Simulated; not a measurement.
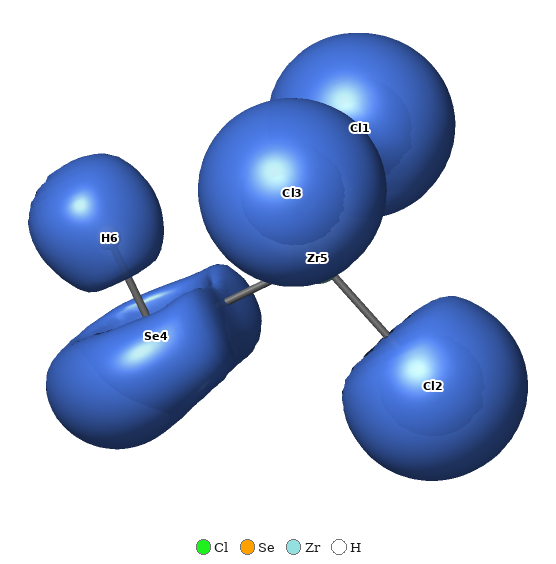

The picture shows: Cl3HSeZr. Isosurface of the ELF at 0.75 (blue), seen at a tilt. Only the valence region is drawn (cores and ρ < 0.01 e/Å³ removed).

Geometry: PBE0-D4/def2-SVP; core potentials replace the inner electrons of Zr.

Level of theory: isolated molecule in a Gaussian basis; Kohn-Sham density functional theory, functional PBE0.

```csv
atom,x (Å),y (Å),z (Å)
Cl,-1.4453,1.3340,-1.4237
Cl,-0.4399,-2.3973,-1.1996
Cl,2.1954,0.4260,-0.9462
Se,-0.3361,-0.2826,2.0238
Zr,0.0075,-0.2321,-0.4969
H,0.0183,1.1521,2.0425
```

Question: Where are the electrons localised?

Answer: The surface consists of one region around a hydrogen nucleus, three regions wrapped around Cl (the valence shell of each) and one region wrapped around Se (its valence shell).

Values along some short contacts:
Zr–Cl (2.32 Å): the ELF peaks at about 0.85 in the valence shell of Cl, 0.8 Å from its nucleus, and is about 0.35 at the midpoint. Zr–Se (2.54 Å): the ELF peaks at about 0.80 in the valence shell of Se, 1.0 Å from its nucleus, and is about 0.55 at the midpoint.

A run of the calculation behind this (6 atoms in its input) took 21 s (wall time) on 2 threads of Arm Neoverse V2. The command was `dft run input.yaml --threads 2 --pin off --max-ram 5220MiB --events-out events.jsonl --progress --plain --runs-dir runs`. The host was shared, so the time is rough. The program was a development build.
